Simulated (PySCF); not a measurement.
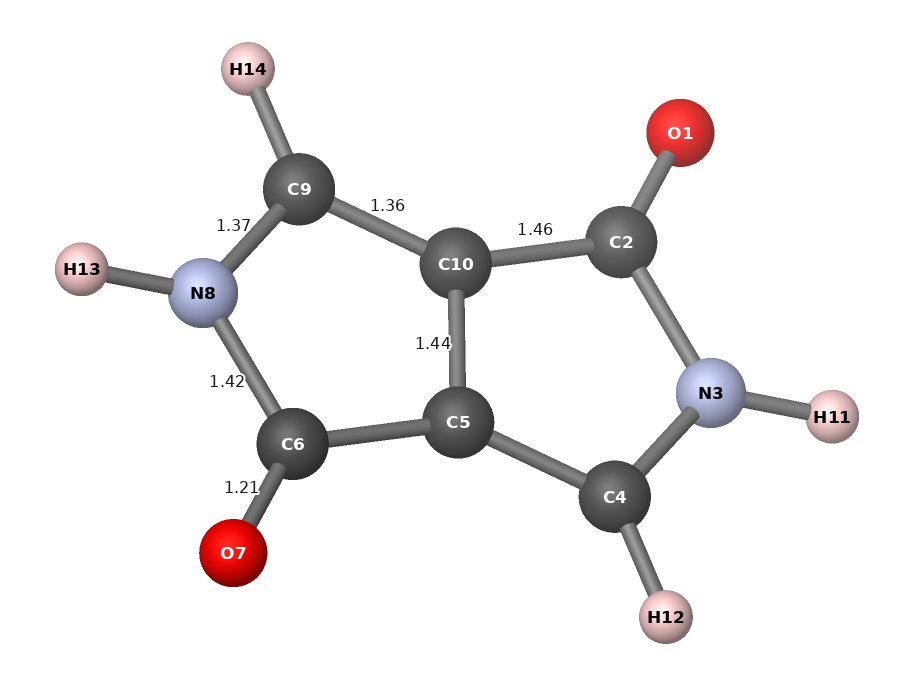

Bond lengths are marked in Å; every bond is drawn as one stick. Computed geometry: PBE0-D3(BJ)/def2-SVP optimisation. No frequency run is at hand to confirm it as a minimum.

Assign a bond order to each marked bond.

C2–C10 single; C5–C10 single; C6–O7 double; C6–N8 single; N8–C9 single; C9–C10 double.

Give the structure as SMILES.

O=C1NC=C2C(=O)NC=C12

The PBE0-D3(BJ)/def2-SVP geometry optimisation behind this (14 atoms in its input) took 90 s of wall time on one thread (processor not recorded).
